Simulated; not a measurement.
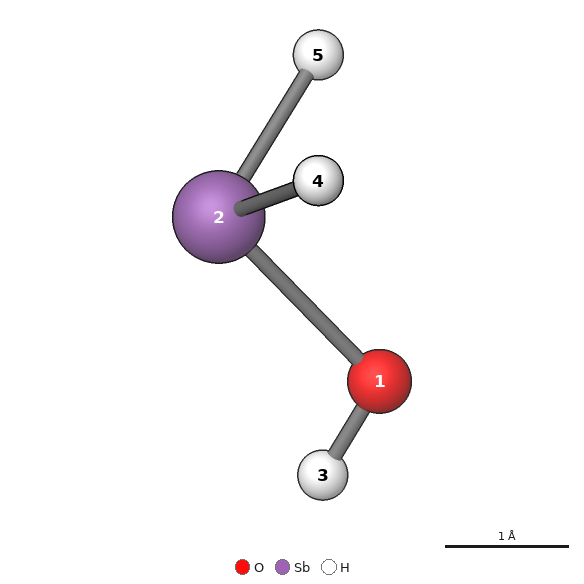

The picture comes from a calculation with the program.

Orthographic view with a scale bar. State: charge +1, doublet. Geometry: the geometry of the neutral molecule.

Write Cartesian coordinates in Å in the frame of the picture: x to the right, y up, z towards the viewer, origin at the mean of the atomic positions.

```xyz
5
H3OSb
O    0.55  -0.97  -0.45
Sb  -0.76   0.37   0.17
H    0.09  -1.74  -0.80
H    0.06   0.66   1.65
H    0.06   1.69  -0.56
```

Cost: the PBE-D4/def2-TZVPP run behind this (5 atoms in its input) took 2.9 s (wall time) on 2 threads of Arm Neoverse V1. The host was shared, so the time is rough. The program was a development build.
